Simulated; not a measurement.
**CH₇NOSi (SMILES NCO[SiH3]): density, localisation and related maps**

```csv
atom,x (Å),y (Å),z (Å)
N,-1.7965,1.0998,-0.2236
C,-0.8621,0.1654,0.2873
O,0.3806,0.1893,-0.4161
Si,1.6488,-0.7853,-0.0399
H,-2.0098,0.9107,-1.1943
H,-1.4430,2.0453,-0.1558
H,-1.2926,-0.8401,0.2166
H,-0.6780,0.3909,1.3441
H,2.1060,-0.5548,1.3599
H,2.7351,-0.4551,-0.9909
H,1.2770,-2.2232,-0.1667
```

Geometry: PBE0-D4/def2-TZVP.

All numbers below come from an electronic-structure code, RKS PBE0-D4/def2-TZVPP.

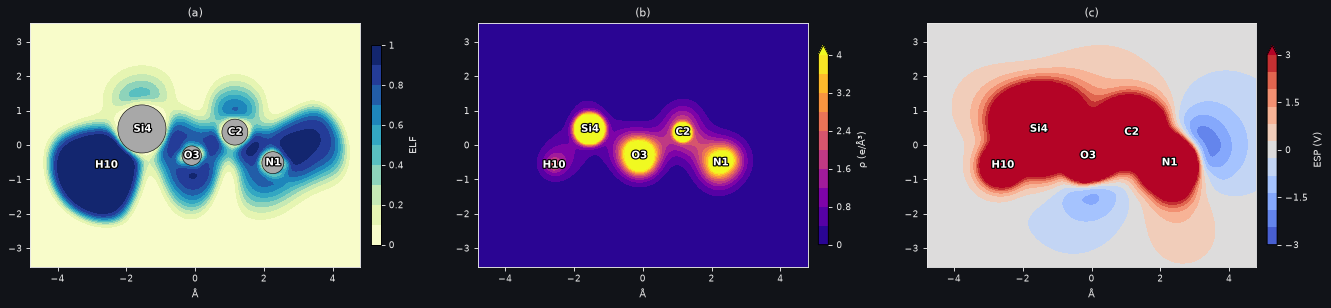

Figure 1. (a) electron localisation function; (b) total electron density; (c) electrostatic potential on the plane of atoms C2, O3 and Si4. Grey discs cover the atomic cores in the ELF map.

What does the map show?

- The section cuts through N, C, O, Si and H sites.
- C–N (1.42 Å): the density is about 2.1 e/Å³ at the midpoint; the ELF peaks at about 0.95 between the atoms, as expected for a shared electron pair.
- C–O (1.43 Å): the density is about 2 e/Å³ at the midpoint, with its minimum of 1.7 e/Å³ about 0.5 Å from C; the ELF peaks at about 0.85 between the atoms (a polar covalent bond).
- Si–O (1.64 Å): the density is about 1.2 e/Å³ at the midpoint; the ELF peaks at about 0.85 between the atoms; a polar covalent bond.
- Si–H (1.48 Å): the density is about 0.83 e/Å³ at the midpoint; the ELF climbs to about 1 towards the hydrogen, as it does in any bond to H.
- The ELF also peaks beside O3 and N1, away from the bonds: lone-pair regions.
- In this plane, outside the dense part of the molecule, the potential is most negative (−2.2 V) near N1.

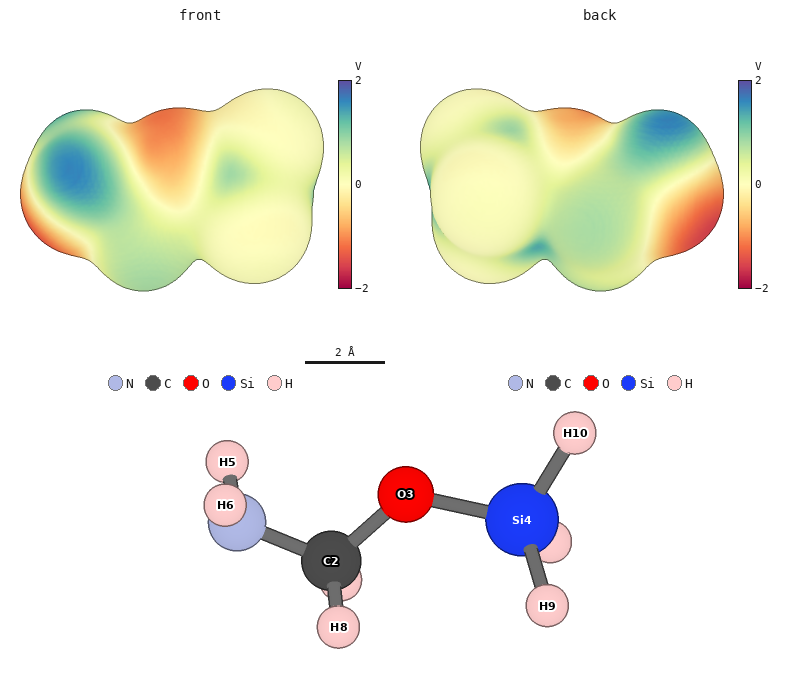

Figure 2. The electrostatic potential painted on the density surface at 0.002 e/bohr³, seen from the front and from behind; red is negative and blue positive. The bare structure is drawn below in the same view.

Where is the surface potential most negative and most positive?

The most negative region (about −1.5 V) lies over N1, the most positive (about +1.6 V) over H5 and H6. N1 is a likely acceptor of a hydrogen bond.

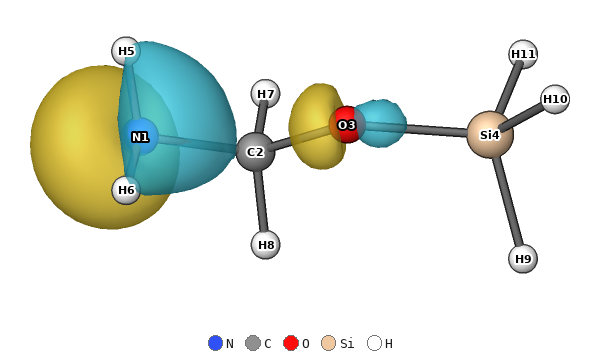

Figure 3. The HOMO at ±0.2 Å⁻³ᐟ² (yellow and cyan are the two phases), seen from one side.

What is the character of this orbital?

Its weight (Hirshfeld) is mainly on N1 (about 70 %), C2 (about 5 %) and O3 (about 5 %); largely a lone pair of N1. Its energy is −7.68 eV.

Cost: the PBE0-D4/def2-TZVPP single point behind this (11 atoms in its input) needed 3.3 s of wall time on 2 threads of Arm Neoverse V2. The command was `dft run in.yaml --threads 2 --pin off --events-out ev --progress --plain --max-ram 4352MiB`. The host was shared, so the time is rough. The program was a development build.
